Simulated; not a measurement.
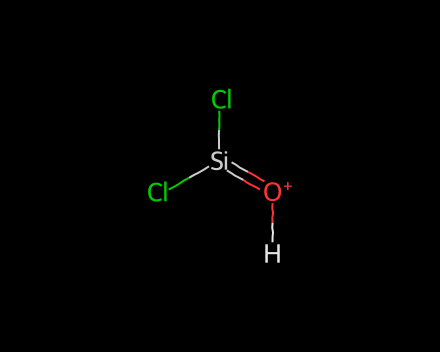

The species has charge +1 and is a spin singlet. The computed structure is the end point of a PBE0-D4/def2-TZVP optimisation. No frequency run is at hand to confirm it as a minimum. Level of theory: RKS PBE0-D4/def2-TZVPP.

### Give the LUMO energy (Kohn–Sham orbital) at this level.

−7.57 eV.

### Give the HOMO energy (Kohn–Sham orbital) at this level.

−15.66 eV.

Cost: the PBE0-D4/def2-TZVPP run behind this (5 atoms in its input) took 2.2 s (wall time) on 2 threads of Arm Neoverse V2. The host was shared with other jobs. The program was a development build.
